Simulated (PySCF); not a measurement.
# Run report: H2, geometry relaxation

The run: geometry relaxation of H2. Method and program: RKS PBE0-D4/def2-TZVP, density fitting (PySCF 2.14.0).

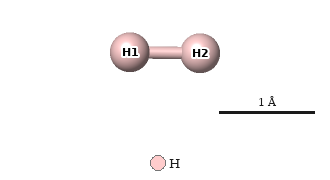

*The structure as given in the input (ball-and-stick view, seen on its broad side; atoms are numbered from 1 in the order of the input).*

**Input file**
```python
import json, numpy as np
from pyscf import gto, scf, dft, mp, cc
EV, BOHR = 27.211386245988, 0.529177210903
mol = gto.M(atom="""
H -0.613402 -1.285022 1.838081
H -0.979889 -1.784266 1.421145
""", basis="def2-tzvp", charge=0, spin=0, max_memory=8670, verbose=0)
def mean_field(mol, dm=None):
    mf = dft.RKS(mol, xc="pbe0").density_fit()
    mf.conv_tol = 1e-9; mf.grids.level = 4
    mf.kernel(dm0=dm)
    if not mf.converged: mf = mf.newton().run(mf.mo_coeff, mf.mo_occ)
    assert mf.converged
    return mf
def d4(mol):
    from pyscf.dispersion.dftd4 import DFTD4Dispersion
    real = gto.M(atom=[(mol.atom_pure_symbol(i), mol.atom_coord(i)) for i in range(2)], unit='B', charge=mol.charge, spin=None, basis='def2-svp', verbose=0)
    r = DFTD4Dispersion(real, xc="pbe0", atm=True).get_dispersion(grad=True); return r["energy"], r["gradient"]
def energy_and_gradient(mol, dm=None):
    mf = mean_field(mol, dm); e, g = d4(mol)
    return mf, (mf.e_tot + e) * EV, (mf.nuc_grad_method().kernel()[:2] + g) * EV / BOHR
out = {}
# rational-function steps on a BFGS-updated Hessian; the first Hessian (eV/A^2) comes from GFN2-xTB
H = np.load("h0.npy"); x = mol.atom_coords(unit="A").ravel(); dm = old = None; trust = 0.2; steps = []
for it in range(90):
    mol.set_geom_(x.reshape(-1, 3), unit="A"); mf, e, g = energy_and_gradient(mol, dm); g = g.ravel(); dm = mf.make_rdm1()
    print(f"relax step {it + 1}: E = {e:.6f} eV, largest force component {abs(g).max():.4f} eV/A", flush=True); steps.append([e, x.reshape(-1, 3).tolist(), (-g).reshape(-1, 3).tolist()])
    if abs(g).max() < 0.008: out['converged'] = True; break
    if old is not None:
        s, z = x - old[0], g - old[1]
        if s @ z > 1e-8: H = H + np.outer(z, z) / (s @ z) - np.outer(H @ s, H @ s) / (s @ H @ s)
        trust = max(0.03, trust / 2) if e > old[2] + 1e-4 else min(0.35, trust * 1.3)
    w, V = np.linalg.eigh(H); w = np.maximum(abs(w), 0.08); f = V.T @ g; M = np.diag(np.append(w, 0.0)); M[-1, :-1] = M[:-1, -1] = f
    dx = V @ (-f / (w - np.linalg.eigvalsh(M)[0])); big = np.linalg.norm(dx.reshape(-1, 3), axis=1).max(); dx *= min(1, trust / big)
    old = (x, g, e); x = x + dx
out.update(energy=e, forces=steps[-1][2], positions=steps[-1][1], steps=steps)
out['s2'] = mf.spin_square()[0]; out['nelec'] = mol.nelec
print(f"Total energy {out['energy']:.6f} eV, <S^2> {out['s2']:.4f}")
json.dump(out, open("out.json", "w"), default=float)
```

Hardware: 4 threads of Intel Xeon, 31 GiB of memory available, shared host.

Launched with:
```bash
OMP_NUM_THREADS=4 python run.py
```

**Output**
```
relax step 1: E = -31.790794 eV, largest force component 0.0133 eV/A
relax step 2: E = -31.790800 eV, largest force component 0.0017 eV/A
Total energy -31.790800 eV, <S^2> 0.0000
```

**Trajectory as extended XYZ (Å, eV, eV/Å), 2 frames, from step=1 to step=2**
```
2
Properties=species:S:1:pos:R:3:forces:R:3 step=1 energy=-31.79079
H    -0.6134   -1.2850    1.8381   -0.0098  -0.0133  -0.0111
H    -0.9799   -1.7843    1.4211    0.0098   0.0133   0.0111
2
Properties=species:S:1:pos:R:3:forces:R:3 step=2 energy=-31.79080
H    -0.6136   -1.2852    1.8379    0.0012   0.0017   0.0014
H    -0.9797   -1.7841    1.4213   -0.0012  -0.0017  -0.0014
```

**Results in brief**

```json
{"quantity": "outcome", "value": "converged"}
{"quantity": "total energy", "value": "−31.7908 eV"}
{"quantity": "largest force (length of the vector) at the end", "value": "0.002 eV/Å"}
{"quantity": "wall time", "value": "0.7 s (CPU time 1.1 s)"}
{"quantity": "peak memory", "value": "0.16 GiB"}
```
